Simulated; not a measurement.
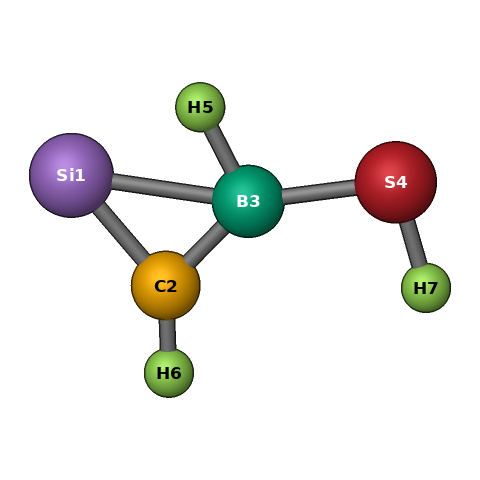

The questions are on Mulliken charges. Computed geometry: PBE0-D4/def2-TZVP optimisation. No frequency run is at hand to confirm it as a minimum. Properties computed with RKS PBE0-D4/def2-TZVP.

Question: Which atom carries the highest charge (most positive or least negative)?

Answer: H7 (0.16 e).

Question: And the lowest?

Answer: C2 (−0.23 e).

List the Mulliken charges.

| atom | value (e) |
| --- | --- |
| Si1 | 0.07 |
| C2 | −0.23 |
| B3 | −0.04 |
| S4 | −0.19 |
| H5 | 0.09 |
| H6 | 0.14 |
| H7 | 0.16 |

Mulliken values depend strongly on the basis set and can even reverse the polarity of a bond.

Time and hardware: the PBE0-D4/def2-TZVP run behind this (7 atoms in its input) took 14 s of wall time on 2 threads of Intel Xeon 6975P-C. The host was shared, so the time is rough. The program was a development build.
